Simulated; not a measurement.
**Ti: density, localisation and related maps**

Input file:

```
crystal:
  lattice:
    - [2.951, 0.0, 0.0]
    - [-1.4755, 2.5556409666, 0.0]
    - [0.0, 0.0, 4.684]
  atoms:
    - { symbol: Ti, position: [0.0, 0.0, 0.0] }
    - { symbol: Ti, position: [0.3333333333, 0.6666666667, 0.5] }
scf:
  occupations: { method: gaussian, width: 0.1 }
output:
  forces: true
  stress: true
  eigenvalues: true
  efg: {}
  bader: true
  write_density: true
  write_potential: true
  elf: true
  volumetric_format: npy
kpoints:
  mp_grid: { grid: [18, 18, 10] }
hamiltonian:
  xc: pbesol
```

Command:

```sh
dft run input.yaml --threads 8 --pin off --max-ram 20480MiB --backend cpu --events-out ev --progress --plain --runs-dir out
```

Below, planes, directions and counts refer to the conventional cell (a = 2.95 Å, b = 2.95 Å, c = 4.68 Å, α = 90.00°, β = 90.00°, γ = 120.00°).

Space group P6₃/mmc; a generated structure, not necessarily the stable one; computed pressure about −6 GPa in this cell; computed without spin polarisation.

The calculation used DFT PBEsol, scalar-relativistic, plane waves, PAW.

The density is the valence pseudo-density of a PAW calculation; it isn't the true density close to the nuclei.

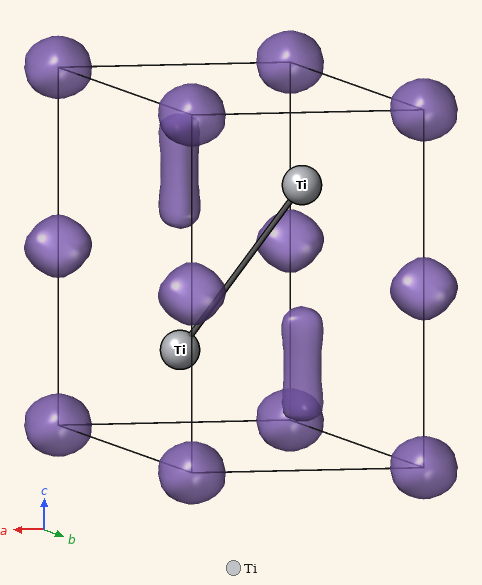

Figure 1. Isosurface of the ELF at 0.65 (purple), seen at an oblique angle. Only the valence region is drawn (cores and ρ < 0.01 e/Å³ removed). Sticks mark near contacts.

Q: Describe the localisation domains.

A: The surface consists of four pockets between the atoms, centred on no nucleus (multi-centre or interstitial), counted in one cell of 2 atoms. Regions shared between cells count once. There are no localised bonds or lone pairs at this value. Along the contacts the grid gives the following. Ti–Ti (2.90 Å): the ELF is about 0.20 at the midpoint (no shared electron pair shows on this line). Ti–Ti (2.95 Å): the ELF is about 0.25 at the midpoint: no localised pair shows between them.

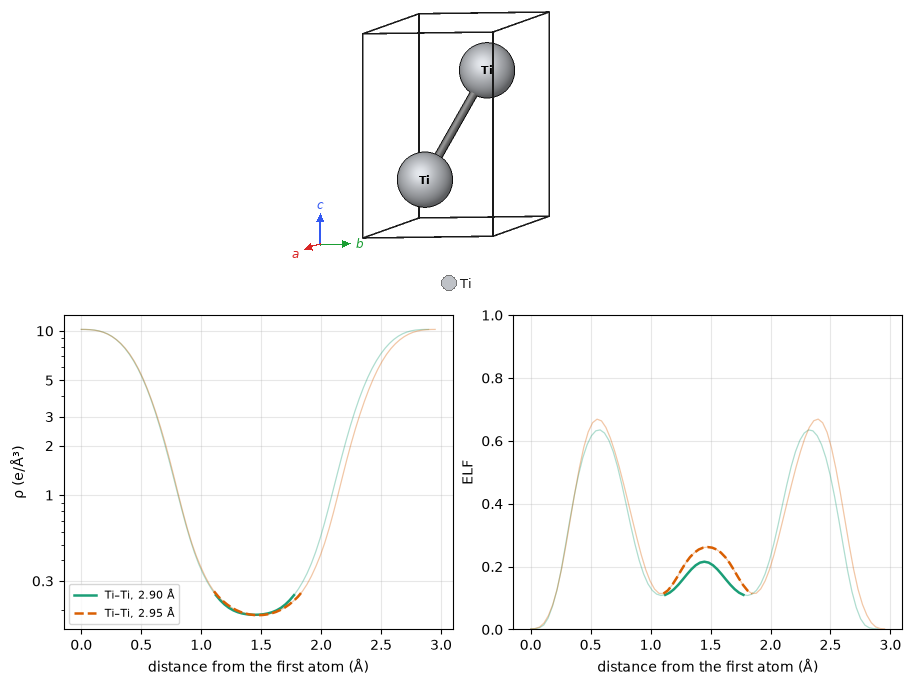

Figure 2. Valence charge density (pseudo) and ELF along straight lines between neighbouring atoms. Thin, pale parts lie inside the atomic spheres. The structure is drawn too.

Q: What can be read from the curves?

A: Ti–Ti (2.90 Å): ρ at the midpoint is about 0.19 e/Å³; the ELF is about 0.20 at the midpoint; no shared electron pair shows on this line.
Ti–Ti (2.95 Å): ρ is about 0.19 e/Å³ halfway; the ELF is about 0.25 at the midpoint: no localised pair shows between them.

Q: Does the calculation give a band gap?

A: It is metallic or semimetallic at this level of theory: no gap opens.

Time and hardware: the PBEsol single point behind this (2 atoms in its input) took 2 s on 8 threads of Arm Neoverse V2, with a peak memory of 0.47 GiB. The host was shared with other jobs. The program was a development build.
